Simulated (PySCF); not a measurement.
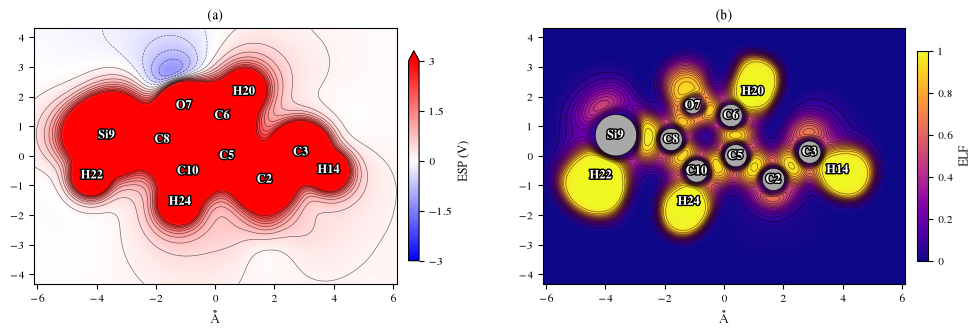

Figure. C₈H₁₄OSi (SMILES CC(C)(C)c1coc([SiH3])c1). (a) molecular electrostatic potential; (b) ELF on the plane of atoms C5, C10 and C8. Grey discs cover the atomic cores in the ELF map.

Geometry: GFN2-xTB.

Computed with PBE0/pcSseg-1, SCF density, gas phase, non-relativistic (PySCF 2.14.0).

```xyz
24

C    -1.9041    1.1962    0.4280
C    -1.3890   -0.1816   -0.0066
C    -2.1696   -0.6471   -1.2373
C    -1.5906   -1.1886    1.1325
C     0.0792   -0.0787   -0.3126
C     0.7292   -0.3229   -1.4880
O     2.0500   -0.1175   -1.3654
C     2.2880    0.2694   -0.0880
Si    4.0568    0.6389    0.3933
C     1.1024    0.3063    0.5927
H    -1.3763    1.5434    1.3125
H    -2.9663    1.1459    0.6578
H    -1.7557    1.9236   -0.3672
H    -3.2286   -0.7189   -0.9986
H    -1.8240   -1.6249   -1.5647
H    -2.0501    0.0575   -2.0568
H    -1.0625   -0.8699    2.0276
H    -2.6480   -1.2812    1.3711
H    -1.2143   -2.1676    0.8432
H     0.3790   -0.6371   -2.4514
H     4.8978   -0.5169    0.0765
H     4.0645    0.9040    1.8320
H     4.5353    1.8099   -0.3454
H     0.9853    0.5777    1.6223
```

Q: What do the fields say about this system?

A:
- The section cuts through C, O, Si and H sites.
- C–O (1.34 Å): the ELF peaks at about 0.90 between the atoms, as expected for a polar covalent bond.
- C–C (1.37 Å): the ELF peaks at about 0.95 between the atoms (a covalent bond).
- C–Si (1.87 Å): the ELF peaks at about 1 between the atoms, as expected for a covalent bond.
- C–H (1.07 Å): the ELF climbs to about 1 towards the hydrogen, as it does in any bond to H; an ordinary covalent bond to hydrogen.
- C–C (1.42 Å): the ELF peaks at about 0.95 between the atoms (localised, covalent bonding).
- The ELF also peaks beside O7, away from the bonds: lone-pair regions.
- Outside the dense part of the molecule the potential is most negative (−1.2 V) near O7.

Cost: the PBE0/pcSseg-1 NMR shielding run behind this (24 atoms in its input) took 2.1 min (wall time) on one thread of Arm Neoverse N1, with a peak memory of 1.2 GiB. The host was shared, so the time is rough.
